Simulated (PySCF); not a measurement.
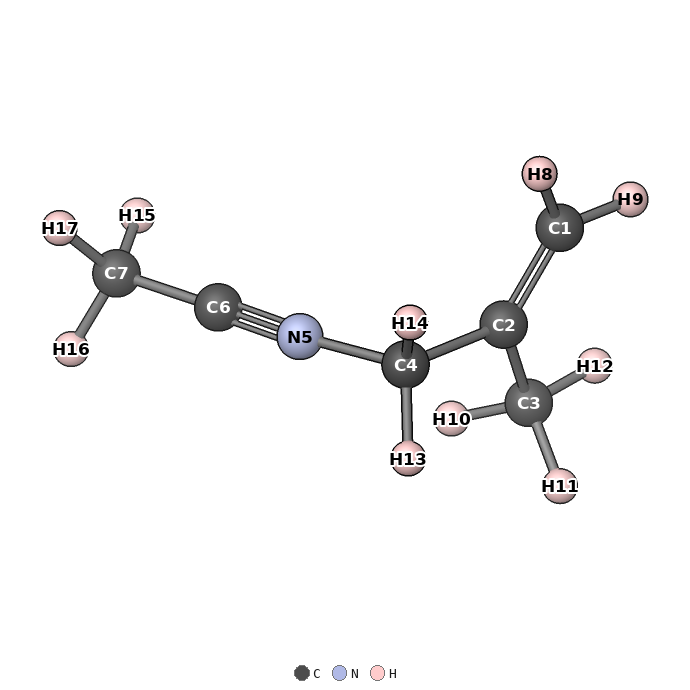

State: charge +1, singlet. The computed structure is the end point of a GFN2-xTB optimisation. No frequency run is at hand to confirm it as a minimum. Level of theory: B3LYP/pcJ-1 indirect spin-spin coupling, non-relativistic, gas phase (PySCF 2.14.0). Isotopes: 13C, 1H, 15N.

Give the spin–spin coupling constants of these pairs, with the number of bonds between them: N5/H14, N5/H13, C1/N5, N5/H16, N5/H17.

```csv
pair,bonds apart,J (Hz)
"N5, H14",2,3.6
"N5, H13",2,3.7
"C1, N5",3,−2.0
"N5, H16",3,−3.3
"N5, H17",3,−3.2
```

Cost: the B3LYP/pcJ-1 indirect spin-spin coupling run behind this (17 atoms in its input) needed 82 s on one thread (processor not recorded).
